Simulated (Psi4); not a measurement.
## Property calculation of AlHCl2

The run: property calculation of AlHCl2, SMILES [Cl][AlH][Cl]. Method and program: PBE0/def2-TZVPP, RKS, dispersion D4 (Psi4 1.11).

The geometry was optimised with PBE0/def2-TZVP.

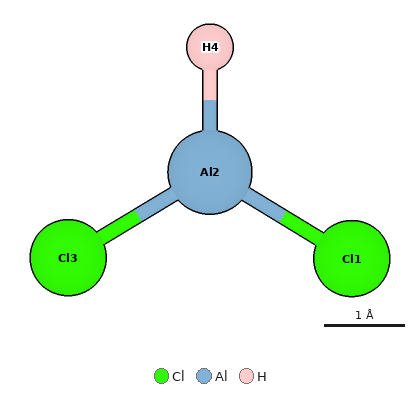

**Figure 1.** The structure as given in the input (ball-and-stick view, seen on its broad side; atoms are numbered from 1 in the order of the input). Sticks mark near contacts. Bond lengths as drawn: Al–Cl 2.08 Å and Al–H 1.56 Å.

### The input (calc.dat)
```
memory 3300 mb

molecule mol {
  Cl    -2.33948094     1.27889105     2.62088006
  Al     0.31203158     0.17485636    -0.06850257
  Cl    -0.27393470    -3.23757328    -1.93787635
  H      2.66602562     1.85676930    -0.66850951
  units bohr
  symmetry c1
}

set basis def2-TZVPP
set scf_type df
set dft_radial_points 99
set dft_spherical_points 590

energy_value, wavefunction = energy('pbe0-d4', return_wfn=True)
oeprop(wavefunction, 'DIPOLE', 'MULLIKEN_CHARGES', 'LOWDIN_CHARGES', 'WIBERG_LOWDIN_INDICES', title='PBE0-D4')
print_variables()
```

Hardware: 2 threads of Intel Xeon @ 2.90GHz (Ice Lake), 64 GiB of memory available, shared host.

Launched with:
```bash
psi4 -i calc.dat -o calc.out -n 2
```

### Output
```
Psi4 1.11 release

   => Loading Basis Set <=

    Name: DEF2-TZVPP
    Role: ORBITAL
    Keyword: BASIS

   => PBE0-D4(BJ,EEQ)ATM: Empirical Dispersion <=

        a1 =       0.400856
        a2 =       5.029288
       alp =      16.000000
        s6 =       1.000000
        s8 =       1.200655
        s9 =       1.000000
        ga =       3.000000
        gc =       2.000000
        wf =       6.000000

         ---------------------------------------------------------
                                   SCF
                              RKS Reference
                        2 Threads,   3147 MiB Core
         ---------------------------------------------------------

  ==> Geometry <==

    Molecular point group: c1
    Full point group: C1

    Geometry (in Bohr), charge = 0, multiplicity = 1:

       Center              X                  Y                   Z               Mass
    ------------   -----------------  -----------------  -----------------  -----------------
         CL          -1.519665051119     1.911031670937     2.402740060507    34.968852682000
         AL           1.131847468881     0.806996980937    -0.286642569493    26.981538530000
         CL           0.545881188881    -2.605432659063    -2.156016349493    34.968852682000
         H            3.485841508881     2.488909920937    -0.886649509493     1.007825032230

  Running in c1 symmetry.

  Rotational constants: A =      0.60374  B =      0.07576  C =      0.06731 [cm^-1]
  Rotational constants: A =  18099.81971  B =   2271.20580  C =   2017.98466 [MHz]
  Nuclear repulsion =  165.251199600438696

  Charge       = 0
  Multiplicity = 1
  Electrons    = 48
  Nalpha       = 24
  Nbeta        = 24

  ==> Algorithm <==

  SCF Algorithm Type is DF.
  DIIS enabled.
  MOM disabled.
  Fractional occupation disabled.
  Guess Type is SAD.
  Energy threshold   = 1.00e-06
  Density threshold  = 1.00e-06
  Integral threshold = 1.00e-12

  ==> Primary Basis <==

  Basis Set: DEF2-TZVPP
    Blend: DEF2-TZVPP
    Number of shells: 48
    Number of basis functions: 140
    Number of Cartesian functions: 159
    Spherical Harmonics?: true
    Max angular momentum: 3

  ==> DFT Potential <==

   => LibXC <=

    Version 7.1.2

   => Composite Functional: PBE0-D4BJEEQATM <=

    PBE0-d4bjeeqatm Hyb-GGA Exchange-Correlation Functional

    Deriv               =              1
    GGA                 =           TRUE
    Meta                =          FALSE

    Exchange Hybrid     =           TRUE
    MP2 Hybrid          =          FALSE

   => Exchange Functionals <=

    0.7500   Perdew, Burke & Ernzerhof

   => Exact (HF) Exchange <=

    0.2500               HF

   => Correlation Functionals <=

    1.0000   Perdew, Burke & Ernzerhof

   => LibXC Density Thresholds  <==

    XC_HYB_GGA_XC_PBEH:  1.00E-15

   => Molecular Quadrature <=

    Radial Scheme          =       TREUTLER
    Pruning Scheme         =           NONE
    Nuclear Scheme         =       TREUTLER

    Blocking Scheme        =         OCTREE
    BS radius alpha        =              1
    Pruning alpha          =              1
    Radial Points          =             99
    Spherical Points       =            590
    Total Points           =         221320
    Total Blocks           =           1701
    Max Points             =            256
    Max Functions          =            126
    Weights Tolerance      =       1.00E-15

   => Loading Basis Set <=

    Name: (DEF2-TZVPP AUX)
    Role: JKFIT
    Keyword: DF_BASIS_SCF

  ==> Integral Setup <==

  DFHelper Memory: AOs need 0.060 GiB; user supplied 1.714 GiB.
  SCF_SUBTYPE=INCORE selected. In-core MEM_DF algorithm will be used.
  Using in-core AOs.

  ==> MemDFJK: Density-Fitted J/K Matrices <==

    J tasked:                   Yes
    K tasked:                   Yes
    wK tasked:                   No
    Memory [MiB]:              1754
    Algorithm:                 Core
    Schwarz Cutoff:           1E-12
    Mask sparsity (%):       6.8571
    Fitting Condition:        1E-10

   => Auxiliary Basis Set <=

  Basis Set: (DEF2-TZVPP AUX)
    Blend: DEF2-UNIVERSAL-JKFIT
    Number of shells: 120
    Number of basis functions: 402
    Number of Cartesian functions: 485
    Spherical Harmonics?: true
    Max angular momentum: 4

  Cached 100.0% of DFT collocation blocks in 0.591 [GiB].

  Minimum eigenvalue in the overlap matrix is 5.4429931513E-03.
  Reciprocal condition number of the overlap matrix is 1.2856782170E-03.
    Using symmetric orthogonalization.

  ==> Pre-Iterations <==

  SCF Guess: Superposition of Atomic Densities via on-the-fly atomic UHF (no occupation information).

   -------------------------
    Irrep   Nso     Nmo
   -------------------------
     A        140     140
   -------------------------
    Total     140     140
   -------------------------

  ==> Iterations <==

                           Total Energy        Delta E     RMS |[F,P]|

   @DF-RKS iter SAD: -1162.84508383096841   -1.16285e+03   0.00000e+00
   @DF-RKS iter   1: -1163.12292026238902   -2.77836e-01   3.33936e-03 ADIIS/DIIS
   @DF-RKS iter   2: -1163.15003103455024   -2.71108e-02   2.42152e-03 ADIIS/DIIS
   @DF-RKS iter   3: -1163.18530424779988   -3.52732e-02   2.17953e-04 ADIIS/DIIS
   @DF-RKS iter   4: -1163.18573873465675   -4.34487e-04   6.12795e-05 DIIS
   @DF-RKS iter   5: -1163.18576957838491   -3.08437e-05   1.57103e-05 DIIS
   @DF-RKS iter   6: -1163.18577174166057   -2.16328e-06   2.22699e-06 DIIS
   @DF-RKS iter   7: -1163.18577178650435   -4.48438e-08   5.03487e-07 DIIS
  Energy and wave function converged.

  ==> Post-Iterations <==

   Electrons on quadrature grid:
      Ntotal   =   48.0000019716 ; deviation = 1.972e-06

    Orbital Energies [Eh]
    ---------------------

    Doubly Occupied:

       1A   -101.702503     2A   -101.702496     3A    -56.208541
       4A     -9.530092     5A     -9.530084     6A     -7.260580
       7A     -7.260571     8A     -7.257924     9A     -7.257917
      10A     -7.257110    11A     -7.257102    12A     -4.236761
      13A     -2.770729    14A     -2.765579    15A     -2.763141
      16A     -0.850365    17A     -0.838981    18A     -0.469267
      19A     -0.402766    20A     -0.386030    21A     -0.368428
      22A     -0.352702    23A     -0.343698    24A     -0.342547

    Virtual:

      25A     -0.052626    26A     -0.018673    27A      0.032592
      28A      0.096139    29A      0.099251    30A      0.132920
      31A      0.140354    32A      0.157139    33A      0.167855
      34A      0.185436    35A      0.193008    36A      0.230182
      37A      0.241680    38A      0.321993    39A      0.345339
      40A      0.352443    41A      0.377380    42A      0.382973
      43A      0.409127    44A      0.418141    45A      0.421892
      46A      0.465594    47A      0.479624    48A      0.509751
      49A      0.519892    50A      0.531898    51A      0.550157
      52A      0.552780    53A      0.568296    54A      0.671401
      55A      0.701131    56A      0.716705    57A      0.721266
      58A      0.752706    59A      0.812340    60A      0.815308
      61A      0.876002    62A      0.920639    63A      0.949952
      64A      0.962672    65A      0.990320    66A      0.996198
      67A      1.093015    68A      1.098527    69A      1.101614
      70A      1.320425    71A      1.428549    72A      1.745927
      73A      1.768738    74A      1.776036    75A      1.777440
      76A      1.802995    77A      1.836040    78A      1.873746
      79A      1.886995    80A      1.898517    81A      1.904063
      82A      1.939001    83A      1.965693    84A      2.002370
      85A      2.082450    86A      2.083271    87A      2.088859
      88A      2.093677    89A      2.093880    90A      2.153209
      91A      2.167276    92A      2.203065    93A      2.217474
      94A      2.230434    95A      2.246842    96A      2.253997
      97A      2.274669    98A      2.332202    99A      2.387547
     100A      2.390122   101A      2.393961   102A      2.613993
     103A      2.675081   104A      2.803025   105A      2.859690
     106A      3.095269   107A      3.194212   108A      3.253811
     109A      3.313953   110A      3.319951   111A      3.523637
     112A      3.540308   113A      3.563253   114A      3.774719
     115A      3.902368   116A      3.934558   117A      4.144506
     118A      4.454510   119A      8.044844   120A      8.065555
     121A      8.077061   122A      8.088359   123A      8.103513
     124A      8.170571   125A      8.175168   126A      8.181697
     127A      8.222399   128A      8.239812   129A      8.252386
     130A      9.169801   131A      9.447818   132A      9.510960
     133A     10.760994   134A     10.772774   135A     10.776130
     136A     10.846906   137A     11.111530   138A     11.178996
     139A     24.754606   140A     24.945075

    Final Occupation by Irrep:
              A
    DOCC [    24 ]
    NA   [    24 ]
    NB   [    24 ]

  @DF-RKS Final Energy: -1163.18577178650435

   => Energetics <=

    Nuclear Repulsion Energy =            165.2511996004386958
    One-Electron Energy =               -1938.4749933600680833
    Two-Electron Energy =                 666.8274864877932941
    DFT Exchange-Correlation Energy =     -56.7866363497263507
    Empirical Dispersion Energy =          -0.0028281649418218
    VV10 Nonlocal Energy =                  0.0000000000000000
    Total Energy =                      -1163.1857717865043469

Computation Completed

Properties will be evaluated at   0.000000,   0.000000,   0.000000 [a0]

Properties computed using the SCF density matrix

 Multipole Moments:

 ------------------------------------------------------------------------------------
     Multipole            Electronic (a.u.)      Nuclear  (a.u.)        Total (a.u.)
 ------------------------------------------------------------------------------------

 L = 1.  Multiply by 2.5417464519 to convert [e a0] to [Debye]
 Dipole X            :         -1.3193966            1.6455329            0.3261364
 Dipole Y            :         -0.9434431            1.1750539            0.2316107
 Dipole Z            :          0.3371838           -0.4186998           -0.0815160
 Magnitude           :                                                    0.4082320

 ------------------------------------------------------------------------------------

	total time  =          5 seconds =       0.08 minutes

Properties will be evaluated at   0.000000,   0.000000,   0.000000 [a0]

Properties computed using the PBE0-D4 density matrix

 Multipole Moments:

 ------------------------------------------------------------------------------------
     Multipole            Electronic (a.u.)      Nuclear  (a.u.)        Total (a.u.)
 ------------------------------------------------------------------------------------

 L = 1.  Multiply by 2.5417464519 to convert [e a0] to [Debye]
 Dipole X            :         -1.3193966            1.6455329            0.3261364
 Dipole Y            :         -0.9434431            1.1750539            0.2316107
 Dipole Z            :          0.3371838           -0.4186998           -0.0815160
 Magnitude           :                                                    0.4082320

 ------------------------------------------------------------------------------------
  Mulliken Charges: (a.u.)
   Center  Symbol    Alpha    Beta     Spin     Total
       1    CL     8.61414  8.61414  0.00000 -0.22827
       2    AL     6.21200  6.21200  0.00000  0.57601
       3    CL     8.61414  8.61414  0.00000 -0.22829
       4     H     0.55972  0.55972  0.00000 -0.11945

   Total alpha = 24.00000, Total beta = 24.00000, Total charge =  0.00000

  Lowdin Charges: (a.u.)
   Center  Symbol    Alpha    Beta     Spin     Total
       1    CL     8.34144  8.34144  0.00000  0.31711
       2    AL     6.73476  6.73476  0.00000 -0.46951
       3    CL     8.34146  8.34146  0.00000  0.31708
       4     H     0.58234  0.58234  0.00000 -0.16468

  Total alpha = 24.00000, Total beta = 24.00000, Total charge =  0.00000

  Wiberg Bond Indices using Orthogonal Lowdin Orbitals:

  Irrep: 1 Size: 4 x 4

                 1                   2                   3                   4

    1     0.00000000000000     2.07201853989585     0.04507189531699     0.03517092519581
    2     2.07201853989585     0.00000000000000     2.07196823675362     0.97831565274305
    3     0.04507189531699     2.07196823675362     0.00000000000000     0.03517442267871
    4     0.03517092519581     0.97831565274305     0.03517442267871     0.00000000000000

  Atomic Valences:

 #  #
 Irrep: 1
      1:    2.152261360408641
      2:    5.122302429392515
      3:    2.152214554749310
      4:    1.048661000617568

  Variable Map:
  ----------------------------------------------------------------------------
  "CURRENT ENERGY"                                  =>   -1163.185771786504
  "CURRENT REFERENCE ENERGY"                        =>   -1163.185771786504
  "DD SOLVATION ENERGY"                             =>       0.000000000000
  "DFT FUNCTIONAL TOTAL ENERGY"                     =>   -1163.182943621563
  "DFT TOTAL ENERGY"                                =>   -1163.185771786504
  "DFT VV10 ENERGY"                                 =>       0.000000000000
  "DFT XC ENERGY"                                   =>     -56.786636349726
  "DISPERSION CORRECTION ENERGY"                    =>      -0.002828164942
  "GRID ELECTRONS ALPHA"                            =>      24.000000985779
  "GRID ELECTRONS BETA"                             =>      24.000000985779
  "GRID ELECTRONS TOTAL"                            =>      48.000001971558
  "NUCLEAR REPULSION ENERGY"                        =>     165.251199600439
  "ONE-ELECTRON ENERGY"                             =>   -1938.474993360068
  "PBE0-D4(BJ,EEQ)ATM DISPERSION CORRECTION ENERGY" =>      -0.002828164942
  "PCM POLARIZATION ENERGY"                         =>       0.000000000000
  "PE ENERGY"                                       =>       0.000000000000
  "SCF ITERATION ENERGY"                            =>   -1163.185771786504
  "SCF ITERATIONS"                                  =>       7.000000000000
  "SCF TOTAL ENERGY"                                =>   -1163.185771786504
  "TWO-ELECTRON ENERGY"                             =>     666.827486487793
  "XC GRID RADIAL POINTS"                           =>      99.000000000000
  "XC GRID SPHERICAL POINTS"                        =>     590.000000000000
  "XC GRID TOTAL POINTS"                            =>  221320.000000000000

  Array Variable Map:
  ----------------------------------------------------------------------------
  "CURRENT DIPOLE"                                  =>       0.326136379453 ... -0.081516041545 1 by 3
  "PBE0-D4 DIPOLE"                                  =>       0.326136379453 ... -0.081516041545 1 by 3
  "SCF DIPOLE"                                      =>       0.326136379453 ... -0.081516041545 1 by 3
  "SCF TOTAL ENERGIES"                              =>   -1162.845083830968 ... -1163.185771786504 1 by 8

    Psi4 run time: 0:00:04.82
```

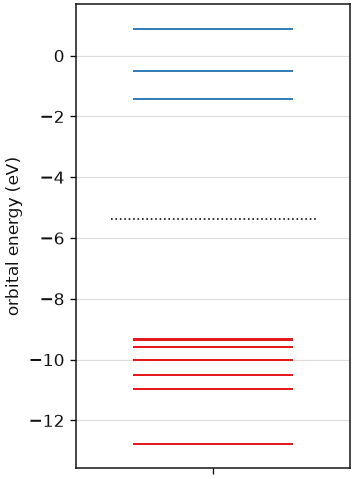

**Figure 2.** Orbital energies near the frontier; the dotted line parts filled from empty levels, and levels within 0.02 eV of each other stand side by side. Highest filled −9.32 eV, lowest empty −1.43 eV, 7.89 eV apart.

### Summary

| quantity | value |
| --- | --- |
| outcome | converged |
| total energy | −1163.185772 hartree |
| dispersion energy | −0.002828 hartree |
| basis functions | 140 |
| HOMO | −9.32 eV |
| LUMO | −1.43 eV |
| dipole moment | 1.04 D |
| wall time | 6.3 s (CPU time 15 s) |
| peak memory | 0.9 GiB |
